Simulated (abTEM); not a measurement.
# High-resolution microscope picture of TiSe₂ along [210]

TiSe₂ (space group P3̄m1, No. 164); a = 3.528 Å and c = 6.583 Å. Simulated picture (abTEM, multislice) for a parallel beam of 200 keV electrons through 12 Å of crystal, with a spherical aberration of −15 µm and a 35 mrad aperture. Underfocus counts as positive. On the right, the intensity at the marked columns in five pictures at separate settings of the focus.

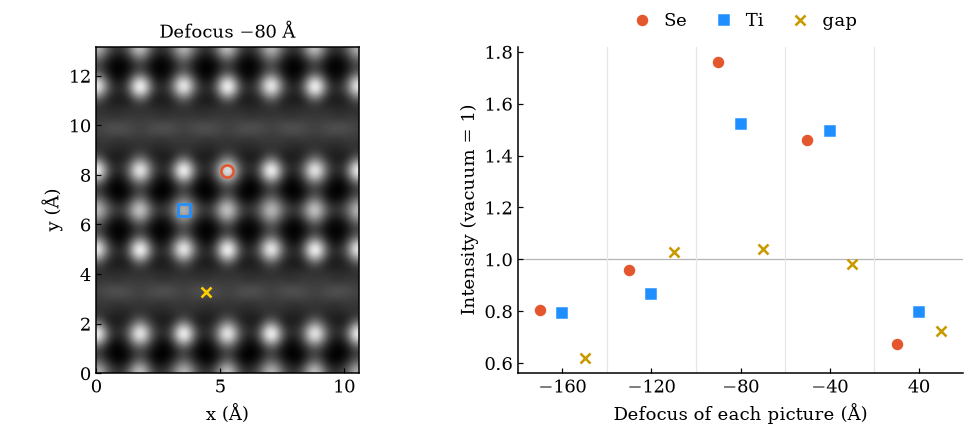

The Se column is dark at a defocus of 40 Å (0.67 of the vacuum level) and bright at −80 Å (1.76). Whether atoms look dark or bright is a matter of focus, which is why such pictures are read beside a simulation. In the picture shown, the darkest of these places is the gap between the columns (1.04) and the brightest the Se column (1.76).

Cost of the run (abTEM, HRTEM image, TiSe2): 7.9 s of wall time on 1 thread of Intel Xeon at 2.80GHz (Skylake/Cascade Lake), shared host.
